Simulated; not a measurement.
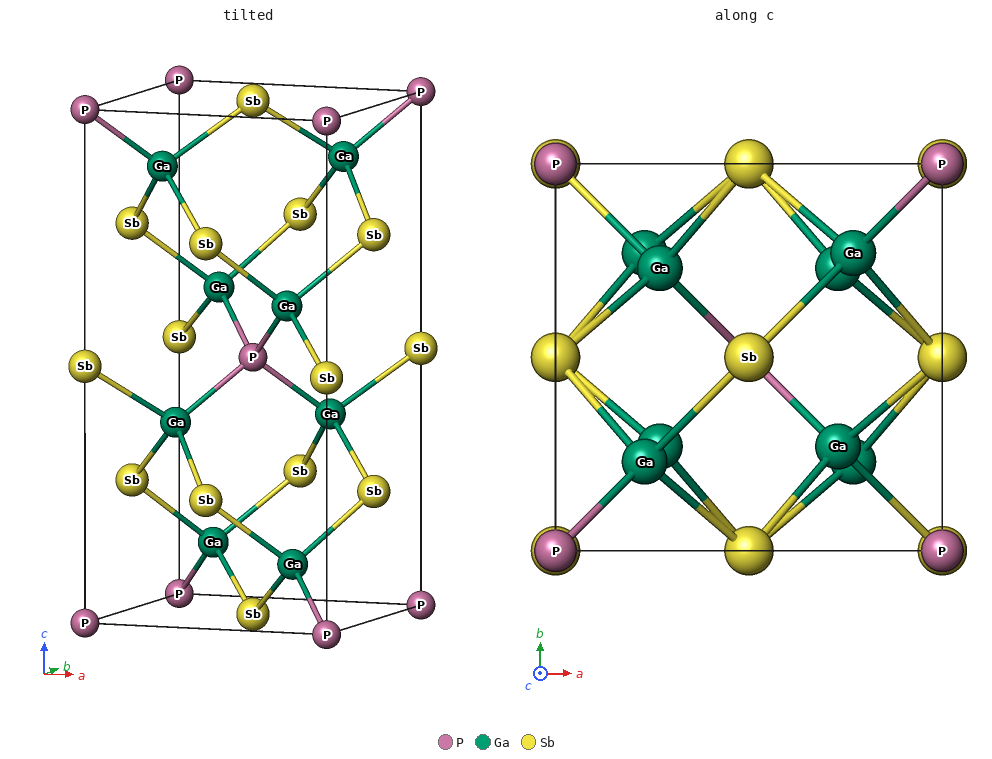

The figure gives a ball-and-stick picture of the atoms, viewed slightly off an axis and along the c axis. The frame is the conventional unit cell; atoms at its boundary are shown with their periodic copies.

Ga$_{4}$Sb$_{3}$P, space group I-42m (No. 121), a = 5.96 Å, b = 5.96 Å, c = 11.89 Å, α = 90.00°, β = 90.00°, γ = 90.00°.

Calculation details: difference of finished runs, DFT, r2SCAN, plane waves, PAW; plane waves to 500 eV.

### Is it conducting or gapped at this level?

A semiconductor at this level, with a gap of 0.70 eV.

Provenance: a structure type filled with these elements by a generator (whether the compound takes this form wasn't checked). Earlier steps of the study may have refined or changed the cell and positions. A calculation with the program used it as input.
